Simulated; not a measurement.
# LiCd: the cost of one run

Computed with an electronic-structure code (DFT PBE, scalar-relativistic, plane waves, PAW, unless a step's input says otherwise).

### Step 1. The structure to begin with

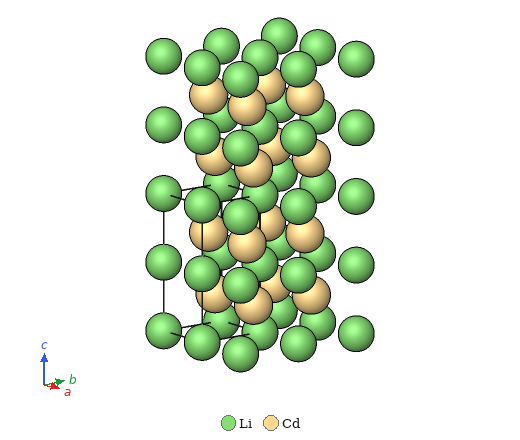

The starting structure, seen slightly off an axis (lithium green, cadmium orange). 2×2×2 cells are drawn. Atoms on the faces are drawn again on the opposite ones.

Structure file:

```
Li Cd
1.0
     3.85975    0.00000    0.00000
    -1.92988    3.34265    0.00000
     0.00000    0.00000    5.51394
Li Cd
2 2
Direct
  0.00000 0.00000 0.00000
  0.00000 0.00000 0.50000
  0.33333 0.66667 0.25000
  0.66667 0.33333 0.75000
```

This is candidate A: nickel arsenide type (P6_3/mmc, No. 194).

(A quick probe on a coarse mesh, which set the mesh and smearing, is not shown.)

### Step 3. Rough relaxation on the coarse mesh (candidate A)

The input, input.yaml:

```yaml
crystal:
  lattice:
    - [3.8597549643, 0.0, 0.0]
    - [-1.9298774822, 3.3426458514, 0.0]
    - [0.0, 0.0, 5.5139361257]
  atoms:
    - { symbol: Li, position: [0.0, 0.0, 0.0] }
    - { symbol: Li, position: [0.0, 0.0, 0.5] }
    - { symbol: Cd, position: [0.3333333333, 0.6666666667, 0.25] }
    - { symbol: Cd, position: [0.6666666667, 0.3333333333, 0.75] }
basis:
  ecutwfc: 420
kpoints:
  mp_grid: { grid: [6, 6, 4] }
hamiltonian:
  xc: pbe
scf:
  occupations: { method: gaussian, width: 0.1 }
  lower_state_search: "off"
output:
  forces: true
  stress: true
  eigenvalues: true
relax:
  adjacent_minimum: "off"
  f_tol: 0.04
  max_steps: 70
  cell: { stress_tol: 0.4 }
```

Command:

```sh
$ dft run input.yaml --threads 1 --pin off --max-ram 2560MiB --backend cpu --events-out ev --progress --plain --runs-dir out
```

What time and memory should one allow on 1 thread of Arm Neoverse V1, shared host?

About 72 s, with a peak of 0.36 GiB.
